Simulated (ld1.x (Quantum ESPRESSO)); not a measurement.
**An ultrasoft potential for Ca, from input to tests**

Do these settings give a usable potential? It is generated, then checked for transferability, scattering, ghosts and hardness.

Method: ld1.x (Quantum ESPRESSO) 7.5, LDA (PW92), scalar-relativistic.

## 1. The design

Typed settings, in words:

| Quantity | Value |
| --- | --- |
| element | calcium (Ca, Z = 20) |
| type | ultrasoft |
| frozen core | [Ne] |
| valence charge | 10 |
| reference configuration | 3s2 3p6 3d0 4s2 4p0 |
| partial waves | 3s (bound): rcut 1.55, rcutus 1.85 bohr; 4s (bound): rcut 1.55, rcutus 1.85 bohr; 3p (bound): rcut 1.85, rcutus 2.00 bohr; 4p (bound, empty): rcut 1.85, rcutus 2.00 bohr; 3d (bound, empty): rcut 1.95, rcutus 2.40 bohr; 3d channel at 0.2 Ry: rcut 1.95, rcutus 2.40 bohr |
| local potential | all-electron potential smoothed inside 1.60 bohr (lloc = -1) |
| core correction | Bessel-smoothed model core inside 1.25 bohr |
| augmentation charge | built from norm-conserving waves at rcut, not smoothed further |

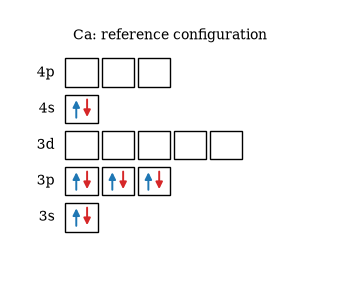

The outer shells as boxes. The arrows follow Hund's rule for the drawing; the calculation itself is spin-unpolarised.

An earlier all-electron run gives the scale for the radii.

All-electron outer shells of the reference configuration (LDA (PW92), scalar-relativistic, ld1.x):

```json
{"shell": "2s", "level (eV)": "-413.12", "outermost node (bohr)": "0.10", "outermost maximum (bohr)": "0.30"}
{"shell": "2p", "level (eV)": "-334.58", "outermost node (bohr)": "–", "outermost maximum (bohr)": "0.25"}
{"shell": "3s", "level (eV)": "-46.83", "outermost node (bohr)": "0.45", "outermost maximum (bohr)": "0.99"}
{"shell": "3p", "level (eV)": "-27.99", "outermost node (bohr)": "0.42", "outermost maximum (bohr)": "1.04"}
{"shell": "4s", "level (eV)": "-3.86", "outermost node (bohr)": "1.43", "outermost maximum (bohr)": "3.33"}
{"shell": "3d", "level (eV)": "-2.13", "outermost node (bohr)": "–", "outermost maximum (bohr)": "1.27"}
{"shell": "4p", "level (eV)": "-1.44", "outermost node (bohr)": "1.63", "outermost maximum (bohr)": "4.39"}
```

## 2. Generation

Contents of Ca.in:

```
 &input
   title='Ca', zed=20., rel=1, dft='PW', iswitch=3,
   config='[Ar] 3d0 4s2 4p0',
   nld=3, rlderiv=2.60, eminld=-5.0, emaxld=5.0, deld=0.02
 /
 &inputp
   pseudotype=3, tm=.true., lloc=-1, rcloc=1.60,
   nlcc=.true., new_core_ps=.true., rcore=1.25,
   file_pseudopw='Ca.UPF', file_wfcaegen='ae.wfc', file_wfcncgen='nc.wfc', file_beta='beta', file_chi='chi', file_wfcusgen='us.wfc'
 /
6
3S  1  0   2.00   0.00  1.55  1.85  0.0
4S  2  0   2.00   0.00  1.55  1.85  0.0
3P  2  1   6.00   0.00  1.85  2.00  0.0
4P  3  1   0.00   0.00  1.85  2.00  0.0
3D  3  2   0.00   0.00  1.95  2.40  0.0
3D  3  2   0.00   0.20  1.95  2.40  0.0
 &test
   configts(1)='3s2 3p6 3d0 4s2 4p0'
 /
```

The run is started by

```console
$ ld1.x < Ca.in > Ca.out
```

Output in Ca.out (without the banner and most projector matrices):

```text
     Program LD1 v.7.5
     --------------------------- All-electron run ----------------------------

     Ca
     scalar relativistic calculation

     atomic number is 20.00
     dft =PW   lsd =0 sic =0 latt =0  beta=0.20 tr2=1.0E-14
     Exchange-correlation= PW
                           (   1   4   0   0   0   0   0)
     mesh =1169 r(mesh) =  99.90979 a.u. xmin = -7.00 dx = 0.01250
     1 Ry =  13.60569312 eV, c = 137.03599908

     n l     nl                  e(Ry)          e(Ha)          e(eV)
     1 0     1S 1( 2.00)      -289.4377      -144.7188     -3938.0001
     2 0     2S 1( 2.00)       -30.3635       -15.1817      -413.1162
     2 1     2P 1( 6.00)       -24.5912       -12.2956      -334.5802
     3 0     3S 1( 2.00)        -3.4421        -1.7211       -46.8324
     3 1     3P 1( 6.00)        -2.0569        -1.0284       -27.9855
     3 2     3D 1( 0.00)        -0.1568        -0.0784        -2.1332
     4 0     4S 1( 2.00)        -0.2840        -0.1420        -3.8643
     4 1     4P 1( 0.00)        -0.1058        -0.0529        -1.4390

     final scf error:  7.7E-15 reached in  23 iterations

     Etot =   -1357.382697 Ry,    -678.691348 Ha,  -18468.132423 eV

     Ekin =    1365.738908 Ry,     682.869454 Ha,   18581.824473 eV
     Encl =   -3227.102803 Ry,   -1613.551401 Ha,  -43906.970413 eV
     Eh   =     572.586903 Ry,     286.293451 Ha,    7790.441684 eV
     Exc  =     -68.605705 Ry,     -34.302852 Ha,    -933.428166 eV

     normalization and overlap integrals

     s(1S/1S) =  1.000000  <r> =   0.0770  <r2> =    0.0080  r(max) =   0.0506
     s(2S/2S) =  1.000000  <r> =   0.3655  <r2> =    0.1583  r(max) =   0.3025
     s(2P/2P) =  1.000000  <r> =   0.3284  <r2> =    0.1335  r(max) =   0.2477
     s(3S/3S) =  1.000000  <r> =   1.1584  <r2> =    1.5514  r(max) =   0.9918
     s(3P/3P) =  1.000000  <r> =   1.2738  <r2> =    1.9194  r(max) =   1.0427
     s(3D/3D) =  1.000000  <r> =   2.3254  <r2> =    7.5677  r(max) =   1.2735
     s(4S/4S) =  1.000000  <r> =   3.9733  <r2> =   18.1473  r(max) =   3.3343
     s(4P/4P) =  1.000000  <r> =   5.3445  <r2> =   33.2222  r(max) =   4.3897

     ------------------------ End of All-electron run ------------------------

     --------------------- Generating US pseudopotential ---------------------

      Generating local potential from pseudized AE potential:
      Matching radius rcloc =   1.6000

      Local pseudo, rcloc= 1.615 Estimated cut-off energy=     9.39 Ry

      Computing core charge for nlcc:

       r > 1.26 : true rho core
      Core charge pseudized with two Bessel functions
      Integrated core pseudo-charge :   0.19

      Wfc   3S  rcut= 1.536  Using Troullier-Martins method
      Wfc-us  3S rcutus= 1.830  Estimated cut-off energy=    15.94 Ry

      Wfc   4S  rcut= 1.536  Using Troullier-Martins method
      Wfc-us  4S rcutus= 1.830  Estimated cut-off energy=    32.27 Ry

      Wfc   3P  rcut= 1.830  Using Troullier-Martins method
      Wfc-us  3P rcutus= 2.022  Estimated cut-off energy=    20.44 Ry

      Wfc   4P  rcut= 1.830  Using Troullier-Martins method
      Wfc-us  4P rcutus= 2.022  Estimated cut-off energy=    37.93 Ry

      Wfc   3D  rcut= 1.972  Using Troullier-Martins method
      Wfc-us  3D rcutus= 2.409  Estimated cut-off energy=    19.64 Ry

      Wfc   3D  rcut= 1.972  Using Troullier-Martins method
      Wfc-us  3D rcutus= 2.409  Estimated cut-off energy=    22.52 Ry

     ------------------- End of pseudopotential generation -------------------

     [... the all-electron block is printed once more ...]


     Computing logarithmic derivative in   2.61310

       Warning: n=3, l=1 expected 1 nodes, found 2
       Setting wfc to zero for this iteration
       (This warning will only be printed once per wavefunction)

       Zero norm: self consistency problem; state:  5 (l=  1, j=0.0)
     Computing logarithmic derivative in   2.61310
     Computing the partial wave expansion
     R is outside the sphere for l=    0 j= 0.00
     R is outside the sphere for l=    0 j= 0.00
     R is outside the sphere for l=    1 j= 0.00
     R is outside the sphere for l=    1 j= 0.00
     R is outside the sphere for l=    2 j= 0.00
     R is outside the sphere for l=    2 j= 0.00

     ---------------------- Testing the pseudopotential ----------------------

     Ca
     scalar relativistic calculation

     atomic number is 20.00   valence charge is 10.00
     dft =PW   lsd =0 sic =0 latt =0  beta=0.20 tr2=1.0E-14
     mesh =1169 r(mesh) =  99.90979 xmin = -7.00 dx = 0.01250

     n l     nl             e AE (Ry)        e PS (Ry)    De AE-PS (Ry)
     1 0     3S   1( 2.00)       -3.44212       -3.57806        0.13594  !
     2 1     3P   1( 6.00)       -2.05690       -2.18453        0.12763  !
     3 2     3D   1( 0.00)       -0.15679       -0.20383        0.04704  !
     2 0     4S   1( 2.00)       -0.28402       -0.25822       -0.02580  !
     3 1     4P   1( 0.00)       -0.10577       -0.10577        0.00000

     eps = 2.0E-15  iter = 21

     Etot =   -1357.382697 Ry,    -678.691348 Ha,  -18468.132423 eV
     Etotps =   -73.716958 Ry,     -36.858479 Ha,   -1002.970302 eV

     Ekin =      20.697645 Ry,      10.348822 Ha,     281.605805 eV
     Encl =    -145.968779 Ry,     -72.984390 Ha,   -1986.006417 eV
     Ehrt =      55.652489 Ry,      27.826244 Ha,     757.190683 eV
     Ecxc =      -9.908958 Ry,      -4.954479 Ha,    -134.818246 eV
     (Ecc =      -0.125943 Ry,      -0.062971 Ha,      -1.713542 eV)
     Epseu=       5.810646 Ry,       2.905323 Ha,      79.057873 eV

     ---------------------- End of pseudopotential test ----------------------
```

Wall time 2.9 s (1 thread of Neoverse-V1, shared host). (Generation and the later configuration tests together.)

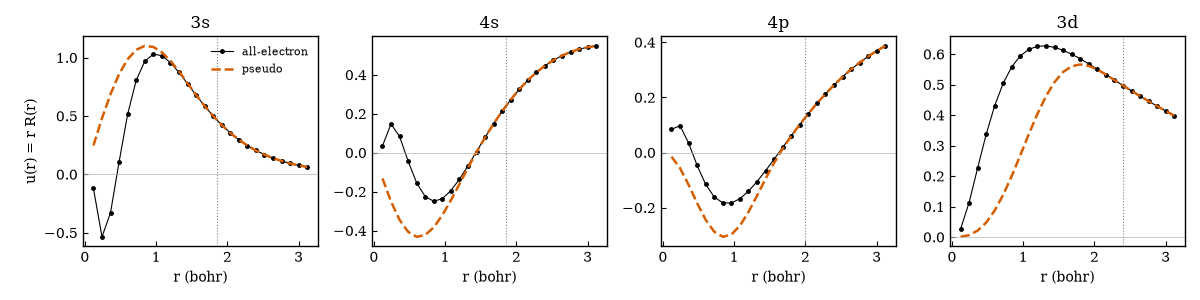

All-electron and pseudo partial waves (3s, 4s, 4p, 3d), with the matching radii dotted. The curves join 26 sampled radii, too few to resolve the innermost nodes.

(Part 1 of 2 ends here.)
